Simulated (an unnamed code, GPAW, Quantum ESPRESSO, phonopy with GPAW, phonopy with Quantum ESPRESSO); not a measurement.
# Na3SI (Pm-3m): zone-centre modes from displaced atoms, part 2 of 3

Is this structure of Na3SI (Pm-3m) stable at the zone centre, and do the programs agree?

unnamed code; DFT PBE, scalar-relativistic, plane waves, PAW (first level; the others are named where they enter).

So far. Step 2 (A probe with smearing): A gap of 2.4 eV opens on this mesh, so the crystal is taken as an insulator; the start stands at -1.0 GPa. Step 4 (Tight relaxation): The pressure is down to 0.002 GPa, small enough for phonons. The relaxed cell has a = 5.324 Å (conventional setting).

The structure was built from a prototype and need not be the compound's stable phase.

### 5. Reference phonons by linear response

Linear response needs no supercell and no finite shift, so it serves as the reference. The response to a field is asked too, for the Born charges and infrared strengths.

The input, input.yaml:

```yaml
crystal:
  lattice:
    - [5.324362545, 0.0, 0.0]
    - [0.0, 5.324362545, 0.0]
    - [0.0, 0.0, 5.324362545]
  atoms:
    - { symbol: I, position: [0.0, 0.0, 0.0] }
    - { symbol: S, position: [0.5, 0.5, 0.5] }
    - { symbol: Na, position: [0.5, 0.5, 0.0] }
    - { symbol: Na, position: [0.5, 0.0, 0.5] }
    - { symbol: Na, position: [0.0, 0.5, 0.5] }
kpoints:
  mp_grid: { grid: [4, 4, 4] }
hamiltonian:
  xc: pbe
scf:
  occupations: { method: fixed }
output:
  eigenvalues: true
phonons:
  method: dfpt
  dielectric: true
  rigid_motions: translations
```

On the command line:

```
$ dft run input.yaml --threads 2 --pin off --max-ram 5120MiB --backend cpu --events-out ev --progress --plain --runs-dir out
```

Numbers of over 12 decimals in the logs are rounded to 6 here.

The program printed:

```text
[...]
Crystal: 5 atoms, lattice volume = 150.939 Å³
Basis set: ecut = 420 eV, 2945 PW (Γ), exchange–correlation on 72×72×72 points (8 copies of the dense FFT grid, shifted against one another)
Bands: 30, of which v1, the nominal top of the filled ones, is band 25 counted from 1 (24 counted from 0)
Symmetry: 48 space group operations
k-points: 30 of 64 (irreducible under 2 space group operations, time reversal used)
[...]
SCF iter   1: F=—  HF=-12879.837712 eV  |F-HF|=—  |Δ(HF+E_count)|=         —  Δρ=8.81e-4  dr2=3.64e-3  ethr=1.77e-3  ⟨swp⟩=5.4  Hψ=3131  notcnv=0  defer=82
[...]
SCF iter  10: F=-12879.832946 eV  HF=-12879.832946 eV  |F-HF|=1.82e-12  |Δ(HF+E_count)|=  8.55e-11  Δρ=3.04e-8  dr2=2.04e-12  ethr=1.00e-12  ⟨swp⟩=14.3  Hψ=5928  notcnv=0
SCF 1 converged in 10 iterations: F = -12879.832946 eV  dr2 = 2.04e-12
[...]
DFPT response loops at Γ: preconditioner auto → Resta (q_TF=auto, 2.269 Å⁻¹)  ε∞=4.9 (no band partly filled); β = 1.00, the filter's whole step (`scf.mixing.beta` (0.50) is not read by the response loops at its default; to damp them type it under 1.00, their step now; it binds the ground state too); Broyden in place of MSR1
── the response to a field inside a basis, on 4×4×4 k-points: an SCF that follows is theirs, and a resumed run solves both again ──
Bands: 26, of which v1, the nominal top of the filled ones, is band 25 counted from 1 (24 counted from 0)
k-points: 4 of 64
[...]
Eigensolver: Dense (4 Hₖ)
SCF iter   1: F=—  HF=-12879.821212 eV  |F-HF|=—  |Δ(HF+E_count)|=         —  Δρ=9.98e-5  dr2=3.31e-6  ethr=1.00e-1
[...]
SCF iter   3: F=-12879.821219 eV  HF=-12879.821219 eV  |F-HF|=1.82e-8  |Δ(HF+E_count)|=   2.01e-6  Δρ=3.21e-6  dr2=2.07e-8  ethr=2.14e-9
SCF 1 converged in 3 iterations: F = -12879.821219 eV  dr2 = 2.07e-8
[...]
DFPT response loops at Γ: preconditioner auto → none (the input reference at scf.mixing.eps_inf says where Resta's filter doesn't serve); β = 0.50; Broyden in place of MSR1
WARN: field response: ε∞ stands inside a basis, on 4×4×4 points; the force constants stand on the 4×4×4 k-mesh, whose period is 12.10 times the interband length at k = (0.0000, 0.0000, 0.0000), direct gap 2.492 eV, under 14: take them and everything formed from them as unconverged, and compare with a denser kpoints.mp_grid
SCF converged after 10 iterations
Free energy (F): -12879.832946 eV
[...]
Internal energy: -12879.832946 eV  (E = F + TS)
E sigma→0 (E₀):  -12879.832946 eV
Fermi energy:    2.099108 eV
[...]
--- Band table (eV; the first three rows and the last of 30) ---
  k-point 0: bands = [... 21 lower, 0.8068, 2.0991, 2.0991, 2.0991, 4.5907, 6.5826, 6.5826, 9.5246, ... 1 higher]
  k-point 1: bands = [... 21 lower, 0.9078, 1.6147, 1.9778, 1.9778, 5.4843, 6.8787, 7.2380, 9.2035, ... 1 higher]
  k-point 2: bands = [... 21 lower, 1.0400, 1.2535, 1.8242, 1.8242, 6.6695, 7.3417, 7.4084, 8.6435, ... 1 higher]
  k-point 29: bands = [... 21 lower, 0.5814, 1.3371, 1.3371, 1.3371, 7.9953, 7.9953, 7.9953, 8.5219, ... 1 higher]
--- Phonons (Γ-DFPT): 4 representative perturbations + reference, on 30 of 64 k-points (Σ response iterations 12) ---
  k mesh reduced under 2 symmetry operations, with k and −k counted as one. Each operation leaves every solved perturbation unchanged. A smaller set is not considered because the run solves the response to a homogeneous field
  ASR residual: 1.966e-3 → 0.000e0 eV/Å²; symmetrization residual: 1.043e-5 eV/Å²
  ASR residual per site (eV/Å²): 8.70e-6 1.10e-3 1.97e-3 1.97e-3 1.97e-3
  Γ frequencies (cm⁻¹): -9.82 -9.82 -9.82 0.00 0.00 0.00 35.94 35.94 35.94 110.95 110.95 110.95 303.43 303.43 303.43
  ε∞ (high-frequency dielectric tensor):
        3.402679     0.000000     0.000000
        0.000000     3.402679     0.000000
        0.000000     0.000000     3.402679
  softest optical mode at Γ: -9.82 cm⁻¹; the repairs (sum rule, projections) moved no ω² at Γ by more than (5.01 cm⁻¹)²
  Born effective charges Z* (e; rows j = field, columns β = displacement):
    site 0:
        -1.38289   -0.00000    0.00000
        -0.00000   -1.38289    0.00000
         0.00000    0.00000   -1.38289
    site 1:
        -1.88170    0.00000    0.00000
         0.00000   -1.88170    0.00000
         0.00000    0.00000   -1.88170
    site 2:
         1.06029    0.00000    0.00000
        -0.00000    1.06029    0.00000
         0.00000    0.00000    1.14401
    site 3:
         1.06029   -0.00000   -0.00000
        -0.00000    1.14401    0.00000
         0.00000    0.00000    1.06029
    site 4:
         1.14401    0.00000    0.00000
         0.00000    1.06029    0.00000
         0.00000   -0.00000    1.06029
  Z* charge neutrality: 6.318e-3 e pre-enforcement
  solved inside a basis spanned on kpoints, on 4×4×4 k-points, its susceptibility summed on 8×8×8: ε∞ is read to err by 8.5e-3, Z* by 2.0e-2 e (field_mesh: kpoints solves on kpoints); Z* is corrected for what the basis lacks
  optical modes at Γ without the LO–TO term, one row a degenerate level:
      ω (cm⁻¹)  modes    IR ((D/Å)²/amu)
         -9.82      3             6.0691
         35.94      3             0.0000
        110.95      3             3.2146
        303.43      3            10.1123
  optical modes at Γ + LO–TO along q̂ = [1.0000, 0.0000, 0.0000]:
      ω (cm⁻¹)  modes    IR ((D/Å)²/amu)
         -9.82      2             4.0461
         35.94      3             0.0000
         68.67      1             0.5450
        110.95      2             2.1431
        135.52      1             1.6206
        303.43      2             6.7416
        328.71      1             4.2998
  optical modes at Γ + LO–TO along q̂ = [0.0000, 1.0000, 0.0000]:
      ω (cm⁻¹)  modes    IR ((D/Å)²/amu)
         -9.82      2             4.0461
         35.94      3             0.0000
         68.67      1             0.5450
        110.95      2             2.1431
        135.52      1             1.6206
        303.43      2             6.7416
        328.71      1             4.2998
  optical modes at Γ + LO–TO along q̂ = [0.0000, 0.0000, 1.0000]:
      ω (cm⁻¹)  modes    IR ((D/Å)²/amu)
         -9.82      2             4.0461
         35.94      3             0.0000
         68.67      1             0.5450
        110.95      2             2.1431
        135.52      1             1.6206
        303.43      2             6.7416
        328.71      1             4.2998
```

The job ended after 50 s (2 threads of Arm Neoverse V2, shared host; peak memory 0.86 GiB; 96 s of CPU time).

Worked out from the results:

| Property | Result |
| --- | --- |
| sum-rule residual before enforcement | 0.001966 eV/Å² |
| miss of the charge sum rule | 0.006318 e |
| estimated error of the dielectric tensor | 0.008539 |
| estimated error of the Born charges | 0.02019 e |
| highest optical zone-centre mode (no LO-TO term) | 303.4 cm⁻¹ |
| lowest optical zone-centre mode | -9.82 cm⁻¹ |
| mean high-frequency dielectric constant | 3.403 |
| largest Born charge in size (third of the trace) | 1.882 e |
| highest mode moved by the LO-TO term | 328.7 cm⁻¹ |

No LO-TO term; unit eigenvectors of the mass-weighted matrix. The modes at Γ (shares of kinetic energy by element, %) (negative means imaginary):

```tsv
mode	frequency (cm⁻¹)	symmetry	I %	S %	Na %
1	-9.8	T1u	38	3	59
2	-9.8	T1u	38	3	59
3	-9.8	T1u	38	3	59
4	0.0	T1u	56	14	30
5	0.0	T1u	56	14	30
6	0.0	T1u	56	14	30
7	35.9	T2u	0	0	100
8	35.9	T2u	0	0	100
9	35.9	T2u	0	0	100
10	111.0	T1u	6	43	51
11	111.0	T1u	6	43	51
12	111.0	T1u	6	43	51
13	303.4	T1u	0	40	60
14	303.4	T1u	0	40	60
15	303.4	T1u	0	40	60
```

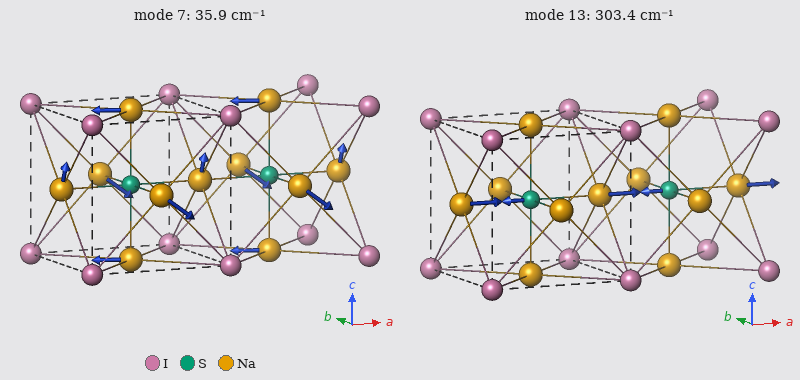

Displacement patterns of modes 7 and 13 at Γ; arrows are exaggerated. 2×1×1 cells are drawn. Some periodic images of atoms are drawn too.

Transverse modes; imaginary modes left out. Infrared lines, with heights relative to the strongest:

```tsv
position (cm⁻¹)	label	IR intensity ((D/Å)²/amu), degenerate modes summed, relative
36	T2u	0.0
111	T1u	32
303	T1u	100
```

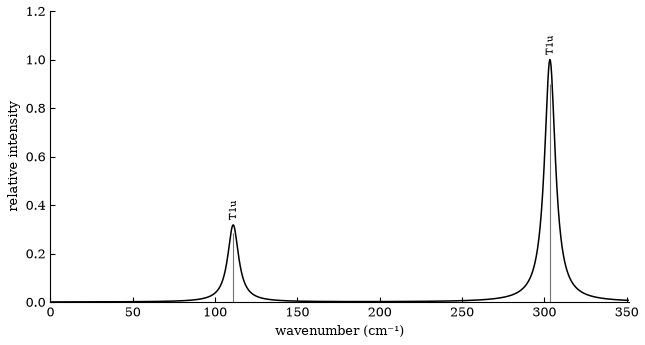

The infrared spectrum, broadened with Lorentzians of width 8 cm⁻¹; bars mark the lines.

The lowest optical mode at Γ lies at -10 cm⁻¹.

### 6. Displaced cells, Quantum ESPRESSO PBE

At the zone centre all cells move alike, so single atoms of the unit cell are moved, by 0.02 Å along the few directions that symmetry leaves unlike. Plane waves with GBRV ultrasoft potentials: the basis doesn't move with the atoms and converges with the cutoff.

This step: DFT PBE, plane waves, GBRV ultrasoft pseudopotentials (Quantum ESPRESSO 7.5).

The input, forces.py:

```python
import os
import numpy as np
from ase.io import read, write
from ase.calculators.espresso import Espresso, EspressoProfile
from glob import glob

def calculator(label):
    return Espresso(profile=EspressoProfile(command='mpirun -n 2 pw.x -nk 2', pseudo_dir=os.path.abspath('pseudo')), directory=label,
                    pseudopotentials={'I': 'I.upf', 'S': 'S.upf', 'Na': 'Na.upf'}, kpts=(4, 4, 4),
                    input_data=dict(ecutwfc=45.0, ecutrho=270.0, occupations='smearing', smearing='gaussian', degauss=0.002, conv_thr=1e-10,
                                    mixing_beta=0.7, electron_maxstep=200, tprnfor=True, tstress=False))

forces = []
for name in sorted(glob('POSCAR-*')):
    atoms = read(name, format='vasp')
    atoms.calc = calculator(name.replace('POSCAR', 'disp'))
    forces.append(atoms.get_forces())
    print(name, 'energy', round(atoms.get_potential_energy(), 6), 'eV  largest force', round(float(abs(forces[-1]).max()), 5), 'eV/A', flush=True)
np.save('forces.npy', np.array(forces))
```

The input, POSCAR:

```
I  S  Na
 1.0000000000000000
     5.3243625449999996    0.0000000000000000    0.0000000000000000
     0.0000000000000000    5.3243625449999996    0.0000000000000000
     0.0000000000000000    0.0000000000000000    5.3243625449999996
 I   S   Na 
   1   1   3
Direct
  0.0000000000000000  0.0000000000000000  0.0000000000000000
  0.4999999999999999  0.4999999999999999  0.4999999999999999
  0.4999999999999999  0.4999999999999999  0.0000000000000000
  0.4999999999999999  0.0000000000000000  0.4999999999999999
  0.0000000000000000  0.4999999999999999  0.4999999999999999
```

The input, displace.py:

```python
import phonopy
from phonopy.interface.calculator import read_crystal_structure, write_supercells_with_displacements

cell, info = read_crystal_structure('POSCAR', interface_mode='vasp')
ph = phonopy.Phonopy(cell, supercell_matrix=[1, 1, 1], primitive_matrix='P')
ph.generate_displacements(distance=0.02)
write_supercells_with_displacements('vasp', ph.supercell, ph.supercells_with_displacements)
ph.save('phonopy_disp.yaml')
print(len(ph.supercells_with_displacements), 'displaced supercells of', len(ph.supercell), 'atoms')
```

On the command line:

```
$ python displace.py
$ python forces.py
```

The program printed:

```text
POSCAR-001 energy -5118.4212 eV  largest force 0.0128 eV/A
POSCAR-002 energy -5118.420266 eV  largest force 0.10063 eV/A
POSCAR-003 energy -5118.420751 eV  largest force 0.07078 eV/A
```

The largest force components lie between 0.013 and 0.10 eV/Å.

[end of part 2 of 3]

[Host names and launcher messages were left out of these logs when they were recorded.]

[Logs are printed without paths, hosts, clocks, repeated set-up lines and the standing remarks that a program may print on its own settings, such as how far it seeks lower states.]

[Hosts, paths, dates, database ids (printed as entryN), source tags and the programs' standing remarks are cut or masked in the printed files.]
